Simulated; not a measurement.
# 85SiO₂–15Na₂O (mol %) glass: a cell of the computed structure

An 85SiO₂–15Na₂O (mol %) glass at 2.42 g/cm³. The cell comes from a melt at 4000 K, run with the pair potential of Pedone and co-workers (2006) and cooled to 300 K at 100 K/ps. After that the atoms were relaxed with RPBE in the fixed cell. At this density RPBE finds a pressure of 1.9 GPa: the cell would rather grow. The frame is the periodic cell; solids at its faces reach over the edge.

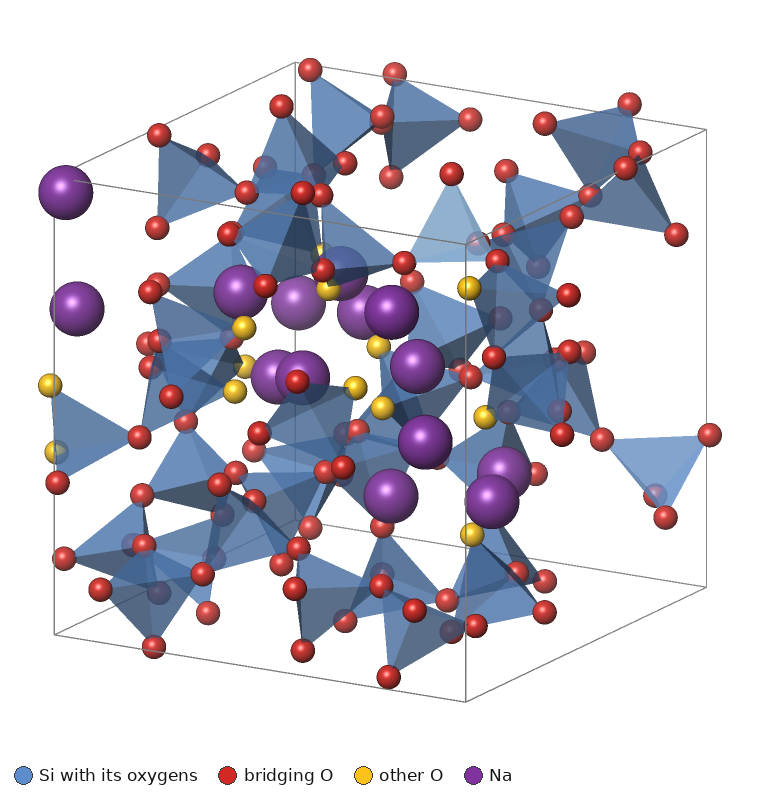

Each solid has a Si atom inside and that atom's oxygens at its corners. 73 of the 87 oxygens (red) bridge: they belong to two or more such atoms. The other 14 (yellow) don't. Neighbouring polyhedra share one corner each, never an edge. From a yellow oxygen the nearest Na is 2.3 Å away on average, from a red one 3.4 Å: Na sits where the network is cut.

Run time: 4.8 min on 4 threads of Intel Xeon Platinum 8259CL at 2.50GHz (Skylake/Cascade Lake), shared host (relaxation of atoms, RPBE, Na14Si40O87, 141 atoms, k-mesh 1×1×1, cutoff 420 eV).
